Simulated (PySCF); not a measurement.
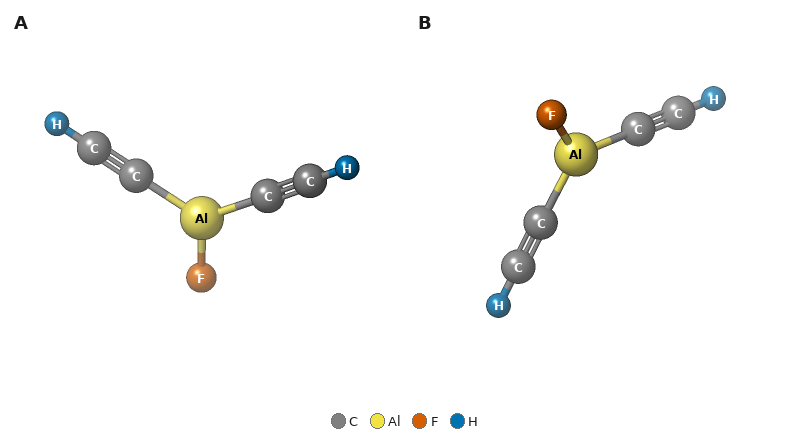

Depth is shown by fading: the farther an atom, the more it takes the colour of the background. Computed geometry: PBE0-D3(BJ)/def2-SVP optimisation. No frequency run is at hand to confirm it as a minimum.

**Are A and B the same structure? If not, how do they differ?**

Yes. They are the same structure, C4H2AlF (C#[C][Al]([F])[C]#C), seen from two directions. With point group C2v it is achiral, so its mirror image would be the same too.

Cost: the PBE0-D3(BJ)/def2-SVP geometry optimisation behind this (8 atoms in its input) took 20 s on one thread of Arm Neoverse V2, with a peak memory of 0.4 GiB. The host was shared, so the time is rough.
